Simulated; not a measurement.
Am¹⁶⁺ (Z = 95, 79 electrons); electrons: [Xe] 4f14 5d10 6s1 (high spin). Theory: scalar-relativistic Kohn-Sham, LB94 model potential, spin-polarised, spherical densities, finite nucleus (computed with the in-house radial solver).

```
Z 95
configuration [Xe] 4f14 5d10 6s1 6p0 7s0 5f0 6d0
relativity scalar-relativistic
functional lda,pw
spin polarised
nucleus finite rms 5.9048 fm
c 137.035999084
```

Wanted: the radial probability densities P² of 6s up and 5p up.

5p up: outer maximum at 0.657 bohr, ⟨r⟩ = 0.690 bohr, 3 nodes, eigenvalue −534.3 eV; 6s up: outer maximum at 1.15 bohr, ⟨r⟩ = 1.16 bohr, 5 nodes, eigenvalue −315.4 eV.

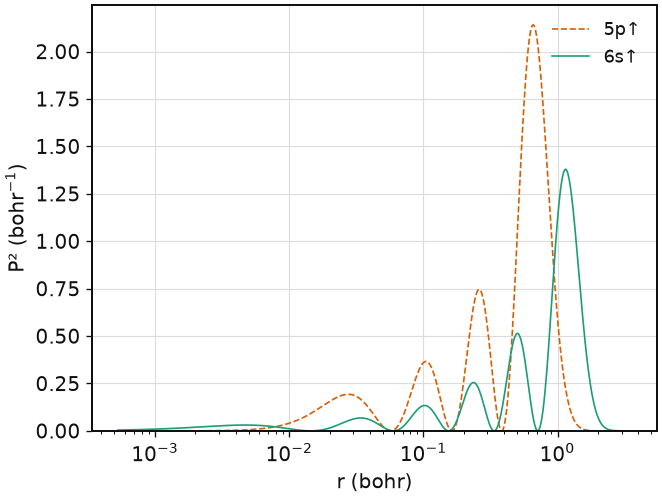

Time and hardware: the run behind this took 15 s of wall time on one thread (processor not recorded).
